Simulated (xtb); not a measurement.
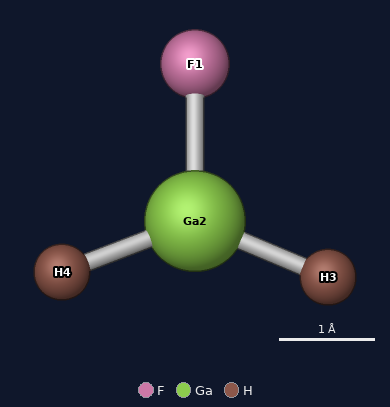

The input geometry (ball-and-stick view, seen at a tilt; atoms are numbered from 1 in the order of the input). Sticks mark near contacts.

## Frequency calculation, with input and output: GaH2F

GaH2F, SMILES [F][GaH2], computed with GFN1-xTB (xtb 6.7.1).

The geometry was optimised with GFN1-xTB.

Output
```
* xtb version 6.7.1
   ID    Z sym.   atoms
    1    9 F      1
    2   31 Ga     2
    3    1 H      3, 4

           -------------------------------------------------
          |                Calculation Setup                |
           -------------------------------------------------

          program call               : xtb input.xyz --gfn 1 -c 0 -I input.inp --hess
          coordinate file            : input.xyz
          omp threads                :                     1

           -------------------------------------------------
          |                 G F N 1 - x T B                 |
           -------------------------------------------------

      * Hamiltonian:
        H0-scaling (s, p, d)           1.850000    2.250000    2.000000
        zeta-weighting                 0.000000
      * Dispersion:
        s8                             2.400000
        a1                             0.630000
        a2                             5.000000
        s9                             0.000000
      * Repulsion:
        kExp                           1.500000
        rExp                           1.000000
      * Coulomb:
        alpha                          2.000000
        third order                    atomic
        anisotropic                    false
      * Halogen bond correction:
        rad-scale                      1.300000
        damping                        0.440000

          ...................................................
          :                      SETUP                      :
          :.................................................:
          :  # basis functions                  18          :
          :  # atomic orbitals                  17          :
          :  # shells                            9          :
          :  # electrons                        12          :
          :  # halogen bonds                     0          :
          :  max. iterations                   250          :
          :  Hamiltonian                  GFN1-xTB          :
          :  restarted?                      false          :
          :  GBSA solvation                  false          :
          :  PC potential                    false          :
          :  electronic temp.          300.0000000     K    :
          :  accuracy                    1.0000000          :
          :  -> integral cutoff          0.2500000E+02      :
          :  -> integral neglect         0.1000000E-07      :
          :  -> SCF convergence          0.1000000E-05 Eh   :
          :  -> wf. convergence          0.2000000E-04 e    :
          :  Broyden damping             0.4000000          :
          :  net charge                          0          :
          :  unpaired electrons                  0          :
          ...................................................

 iter      E             dE          RMSdq      gap      omega  full diag
   1     -7.5946175 -0.759462E+01  0.445E+00    7.47       0.0  T
   2     -7.6028332 -0.821566E-02  0.231E+00    7.19       1.0  T
   3     -7.6031476 -0.314448E-03  0.553E-01    7.10       1.0  T
   4     -7.6032483 -0.100706E-03  0.476E-02    7.15       1.1  T
   5     -7.6032563 -0.795549E-05  0.198E-02    7.13       2.5  T
   6     -7.6032578 -0.154023E-05  0.330E-03    7.14      15.2  T
   7     -7.6032579 -0.282982E-07  0.697E-04    7.14      71.7  T
   8     -7.6032579 -0.195342E-08  0.155E-06    7.14   32332.4  T
   9     -7.6032579 -0.177636E-13  0.344E-07    7.14  100000.0  T

   *** convergence criteria satisfied after 9 iterations ***

         #    Occupation            Energy/Eh            Energy/eV
      -------------------------------------------------------------
         1        2.0000           -0.7808733             -21.2486
         2        2.0000           -0.5670326             -15.4297
         3        2.0000           -0.4990370             -13.5795
         4        2.0000           -0.4906700             -13.3518
         5        2.0000           -0.4806135             -13.0782
         6        2.0000           -0.4581358             -12.4665 (HOMO)
         7                         -0.1958326              -5.3289 (LUMO)
         8                         -0.1836935              -4.9986
         9                         -0.1104587              -3.0057
        10                         -0.1021227              -2.7789
        11                         -0.0863695              -2.3502
       ...                                ...                  ...
        17                          1.0314424              28.0670
      -------------------------------------------------------------
                  HL-Gap            0.2623031 Eh            7.1376 eV
             Fermi-level           -0.3269842 Eh           -8.8977 eV

 SCC (total)                   0 d,  0 h,  0 min,  0.005 sec
 SCC setup                      ...        0 min,  0.000 sec (  2.151%)
 Dispersion                     ...        0 min,  0.000 sec (  0.821%)
 classical contributions        ...        0 min,  0.000 sec (  0.395%)
 integral evaluation            ...        0 min,  0.001 sec ( 21.553%)
 iterations                     ...        0 min,  0.002 sec ( 39.434%)
 molecular gradient             ...        0 min,  0.002 sec ( 30.878%)
 printout                       ...        0 min,  0.000 sec (  4.241%)

         :::::::::::::::::::::::::::::::::::::::::::::::::::::
         ::                     SUMMARY                     ::
         :::::::::::::::::::::::::::::::::::::::::::::::::::::
         :: total energy              -7.583339154522 Eh    ::
         :: gradient norm              0.000042223588 Eh/a0 ::
         :: HOMO-LUMO gap              7.137631672205 eV    ::
         ::.................................................::
         :: SCC energy                -7.603257854645 Eh    ::
         :: -> electrostatic           0.032426611073 Eh    ::
         :: repulsion energy           0.020350737676 Eh    ::
         :: dispersion energy         -0.000432037553 Eh    ::
         :: halogen bond corr.         0.000000000000 Eh    ::
         :: add. restraining           0.000000000000 Eh    ::
         :: total charge              -0.000000000000 e     ::
         :::::::::::::::::::::::::::::::::::::::::::::::::::::

           -------------------------------------------------
          |                Numerical Hessian                |
           -------------------------------------------------
step length          :   0.00500
SCC accuracy         :  30.00000
Hessian scale factor :   1.00000
frozen atoms in %    :   0.00000    0
RMS gradient         :   0.00004
estimated CPU  time      0.00 min

writing file <hessian>.

 projected vibrational frequencies (cm⁻¹)
eigval :       -0.00    -0.00    -0.00     0.00     0.00     0.00
eigval :      485.59   503.03   514.10   681.32  2047.43  2093.29
           -------------------------------------------------
          |                Property Printout                |
           -------------------------------------------------

    * Orbital Energies and Occupations

         #    Occupation            Energy/Eh            Energy/eV
      -------------------------------------------------------------
         1        2.0000           -0.7808733             -21.2486
         2        2.0000           -0.5670326             -15.4297
         3        2.0000           -0.4990370             -13.5795
         4        2.0000           -0.4906700             -13.3518
         5        2.0000           -0.4806135             -13.0782
         6        2.0000           -0.4581358             -12.4665 (HOMO)
         7                         -0.1958326              -5.3289 (LUMO)
         8                         -0.1836935              -4.9986
         9                         -0.1104587              -3.0057
        10                         -0.1021227              -2.7789
        11                         -0.0863695              -2.3502
        12                         -0.0822597              -2.2384
Molecule has the following symmetry elements: (C2) 2*(sigma)
It seems to be the C2v point group
        13                         -0.0640919              -1.7440
        14                         -0.0625779              -1.7028
        15                          0.0293991               0.8000
        16                          0.4120861              11.2134
        17                          1.0314424              28.0670
      -------------------------------------------------------------
                  HL-Gap            0.2623031 Eh            7.1376 eV
             Fermi-level           -0.3269842 Eh           -8.8977 eV

  Mulliken/CM5 charges         n(s)   n(p)   n(d)
     1F    -0.36765 -0.38440   1.783  5.585  0.000
     2Ga    0.52321  0.41664   1.218  1.092  0.167
     3H    -0.07778 -0.01612   1.078  0.000  0.000
     4H    -0.07778 -0.01612   1.078  0.000  0.000

Wiberg/Mayer (AO) data.
largest (>0.10) Wiberg bond orders for each atom

 ---------------------------------------------------------------------------
     #   Z sym  total        # sym  WBO       # sym  WBO       # sym  WBO
 ---------------------------------------------------------------------------
     1   9 F    1.108 --     2 Ga   1.030
     2  31 Ga   2.811 --     1 F    1.030     4 H    0.891     3 H    0.891
     3   1 H    0.998 --     2 Ga   0.891
     4   1 H    0.998 --     2 Ga   0.891
 ---------------------------------------------------------------------------

Topologies differ in total number of bonds
Writing topology from bond orders to xtbtopo.mol

 dipole moment from electron density (au)
     X       Y       Z
   0.3753   0.3068  -0.9488  total (Debye):    2.708

           -------------------------------------------------
          |               Frequency Printout                |
           -------------------------------------------------
 projected vibrational frequencies (cm⁻¹)
eigval :       -0.00    -0.00    -0.00     0.00     0.00     0.00
eigval :      485.59   503.03   514.10   681.32  2047.43  2093.29
 reduced masses (amu)
   1: 20.27   2: 63.87   3: 43.00   4: 47.31   5: 34.19   6: 18.16   7:  5.07   8:  4.57
   9: 29.96  10:  1.96  11:  2.61  12:  1.24
 IR intensities (km·mol⁻¹)
   1:  3.64   2:  0.79   3:  3.76   4:  0.33   5:  1.10   6:  3.37   7:113.24   8:254.74
   9:168.84  10:199.23  11:769.52  12: 60.27
 Raman intensities (Ä⁴*amu⁻¹)
   1:  0.00   2:  0.00   3:  0.00   4:  0.00   5:  0.00   6:  0.00   7:  0.00   8:  0.00
   9:  0.00  10:  0.00  11:  0.00  12:  0.00
 output can be read by thermo (or use thermo option).
 writing <g98.out> molden fake output.
 recommended (thermochemical) frequency scaling factor: 1.0
           -------------------------------------------------
          |             Thermodynamic Functions             |
           -------------------------------------------------

c2v symmetry found (for desy threshold:  0.10E+00) used in thermo

          ...................................................
          :                      SETUP                      :
          :.................................................:
          :  # frequencies                           6      :
          :  # imaginary freq.                       0      :
          :  linear?                             false      :
          :  only rotor calc.                    false      :
          :  symmetry                              c2v      :
          :  rotational number                       2      :
          :  scaling factor                  1.0000000      :
          :  rotor cutoff                   50.0000000 cm⁻¹ :
          :  imag. cutoff                  -20.0000000 cm⁻¹ :
          :.................................................:

    mode    ω/cm⁻¹     T·S(HO)/kcal·mol⁻¹    T·S(FR)/kcal·mol⁻¹   T·S(vib)
   ------------------------------------------------------------------------
   ------------------------------------------------------------------------

   temp. (K)  partition function   enthalpy   heat capacity  entropy
                                   cal/mol     cal/K/mol   cal/K/mol   J/K/mol
 298.15  VIB   1.38                  497.000      4.628      2.301
         ROT  0.368E+04              888.752      2.981     19.296
         INT  0.506E+04             1385.752      7.609     21.596
         TR   0.836E+27             1481.254      4.968     39.410
         TOT                        2867.0061    12.5768    61.0067   255.2519

       T/K    H(0)-H(T)+PV         H(T)/Eh          T*S/Eh         G(T)/Eh
   ------------------------------------------------------------------------
    298.15    0.456887E-02    0.189778E-01    0.289862E-01   -0.100085E-01
   ------------------------------------------------------------------------

         :::::::::::::::::::::::::::::::::::::::::::::::::::::
         ::                  THERMODYNAMIC                  ::
         :::::::::::::::::::::::::::::::::::::::::::::::::::::
         :: total free energy          -7.593347638123 Eh   ::
         ::.................................................::
         :: total energy               -7.583339154522 Eh   ::
         :: zero point energy           0.014408892502 Eh   ::
         :: G(RRHO) w/o ZPVE           -0.024417376103 Eh   ::
         :: G(RRHO) contrib.           -0.010008483601 Eh   ::
         :::::::::::::::::::::::::::::::::::::::::::::::::::::

           -------------------------------------------------
          | TOTAL ENERGY               -7.583339154522 Eh   |
          | TOTAL ENTHALPY             -7.564361396994 Eh   |
          | TOTAL FREE ENERGY          -7.593347638123 Eh   |
          | GRADIENT NORM               0.000042222594 Eh/α |
          | HOMO-LUMO GAP               7.137631759676 eV   |
           -------------------------------------------------

------------------------------------------------------------------------
------------------------------------------------------------------------
 total:
 *  cpu-time:     0 d,  0 h,  0 min,  0.105 sec
 * ratio c/w:     0.947 speedup
 SCF:
 *  cpu-time:     0 d,  0 h,  0 min,  0.005 sec
 * ratio c/w:     0.977 speedup
 analytical hessian:
 *  cpu-time:     0 d,  0 h,  0 min,  0.090 sec
 * ratio c/w:     0.942 speedup
```

File vibspectrum
```
$vibrational spectrum
#  mode     symmetry     wave number   IR intensity    selection rules
#                         cm**(-1)      (km*mol⁻¹)        IR
     1                      -0.00         0.00000          -
     2                      -0.00         0.00000          -
     3                      -0.00         0.00000          -
     4                       0.00         0.00000          -
     5                       0.00         0.00000          -
     6                       0.00         0.00000          -
     7        a            485.59       113.23629         YES
     8        a            503.03       254.74127         YES
     9        a            514.10       168.83710         YES
    10        a            681.32       199.22658         YES
    11        a           2047.43       769.51767         YES
    12        a           2093.29        60.27262         YES
$end
```

Standard error
```
normal termination of xtb
```

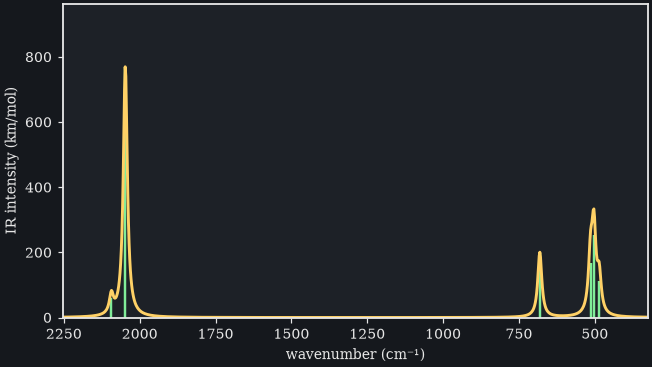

Harmonic infrared spectrum, unscaled: sticks (degenerate modes added up, dark ones marked on the axis) with a Lorentzian envelope of 16 cm⁻¹ full width, scaled to the tallest stick. 6 modes from 486 to 2093 cm⁻¹, none imaginary. The strongest line is at 2047 cm⁻¹ (770 km/mol). All modes, in cm⁻¹ (km/mol): 486 (113), 503 (255), 514 (169), 681 (199), 2047 (770), 2093 (60).

This output came from the following input.

The input (input.xyz)
```
4

F     -0.55973700    -0.45766900     1.41508400
Ga     0.04852700     0.03965100    -0.12266100
H     -0.88664100    -0.31934900    -1.26891300
H      1.39785100     0.73736700    -0.02352100
```

File input.inp
```
$hess
   sccacc=30
$end
```

Command:
```bash
xtb input.xyz --gfn 1 -c 0 -I input.inp --hess > out.txt
```

Results in brief

- outcome: converged
- electrons treated: 12
- total energy: −7.583339 hartree
- dispersion energy: −0.000432 hartree
- basis functions: 18
- HOMO: −12.47 eV
- LUMO: −5.33 eV
- zero-point energy: 0.014409 hartree
- dipole moment: 2.71 D
- wavenumbers, lowest and highest: 486 and 2093 cm⁻¹
- hardware: 1 thread of Intel Xeon @ 2.50GHz (Skylake/Cascade Lake), 189 GiB of memory available, shared host
- peak memory: 0.07 GiB

Remarks

Settings noted for this run: method = gfn1-xtb; task = frequencies; x = {"hess_scc_accuracy": 30}; geo = {"prev": "A"}. These settings are looser than, or depart from, a standard set-up, so the numbers are not reference values for this system.
